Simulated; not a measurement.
System: LuTiGaCo₂SnGeH (interface cell), 16 atoms in the cell.

```cif
data_structure
_symmetry_space_group_name_H-M 'P 1'
_symmetry_Int_Tables_number 1
_cell_length_a 4.1568
_cell_length_b 4.1340
_cell_length_c 16.6403
_cell_angle_alpha 89.905
_cell_angle_beta 89.766
_cell_angle_gamma 59.323
_cell_volume 245.93
loop_
_atom_site_label
_atom_site_type_symbol
_atom_site_fract_x
_atom_site_fract_y
_atom_site_fract_z
_atom_site_occupancy
Ti1 Ti 0.70238 0.02465 0.03472 1
Ti2 Ti 0.99984 0.36057 0.22652 1
Co1 Co 0.94884 0.36861 0.07855 1
Co2 Co 0.35777 0.68768 0.29002 1
Sn1 Sn 0.35325 0.67960 0.13925 1
Sn2 Sn 0.65873 0.03433 0.34571 1
Co3 Co 0.65343 0.05679 0.18322 1
Co4 Co 0.00810 0.37322 0.39870 1
H1 H 0.06316 0.20328 0.46748 1
H2 H 0.04933 0.17187 0.74652 1
Ge1 Ge 0.75794 0.85533 0.60494 1
Ge2 Ge 0.70953 0.83937 0.86688 1
Ga1 Ga 0.07309 0.16464 0.64851 1
Ga2 Ga 0.08486 0.18454 0.93081 1
Lu1 Lu 0.37101 0.51503 0.47630 1
Lu2 Lu 0.39227 0.50287 0.75450 1
```

Method: DFT with PBE, PAW plane waves, spin-polarised, 5×5×1 k mesh, 420 eV cutoff, Fermi-Dirac smearing of 0.1 eV.

What will the density of states look like?

It is a metal. The density of states at the Fermi level isn't well fixed here: it changes fast, and within 0.3 eV it runs from 5 to 11 per eV and cell. By projected weight, the states within 0.3 eV of the Fermi level are Co 3d (45 %) and Ti 3d (20 %). The two spin channels differ: the cell has a net moment of 1.6 μB, with spin up in the majority. Over the range shown, the centre of the Co 3d weight lies 1.5 eV below the Fermi level, and about 80 % of the shell is filled. The centres of the two spins are 0.4 eV apart (the exchange splitting).

The atoms aren't at rest in this cell (largest force 6.7 eV/Å), so the relaxed material can differ. Spin-orbit coupling is left out, which matters for Lu.

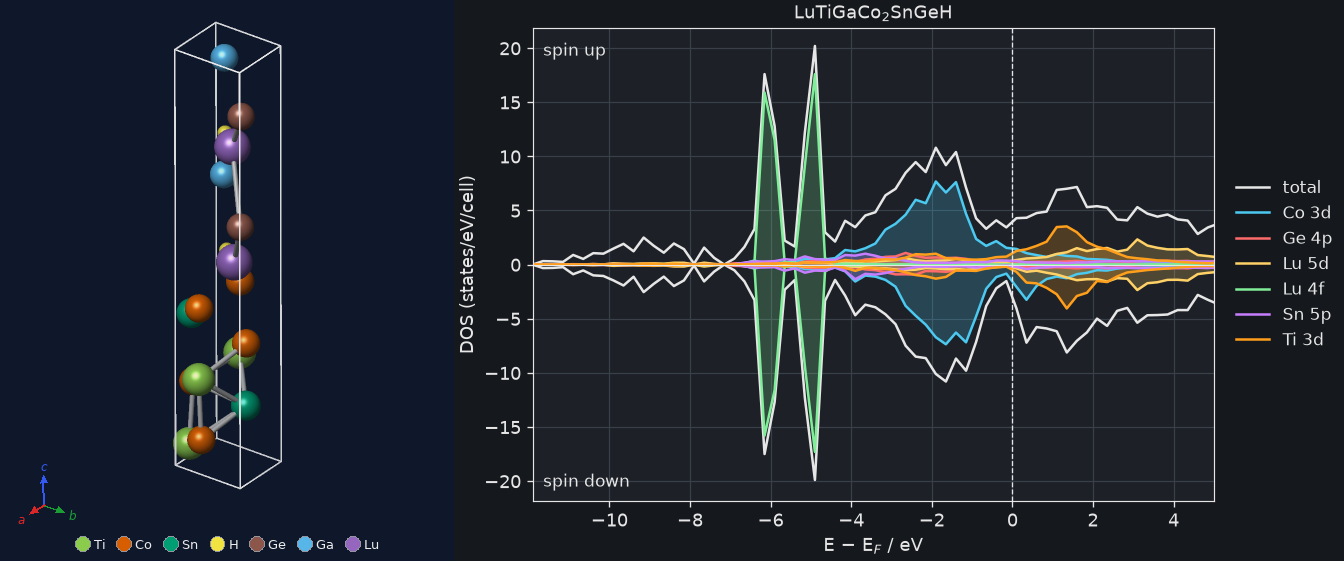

Density of states, beside the structure. Energies are counted from the Fermi level. The partial curves are projected on Löwdin-orthogonalised atomic shells. Spin-down states are drawn negative.

Timing: the run behind this (16 atoms in its input) needed 2.1 min of wall time on 2 threads (processor not recorded). The program was a development build.
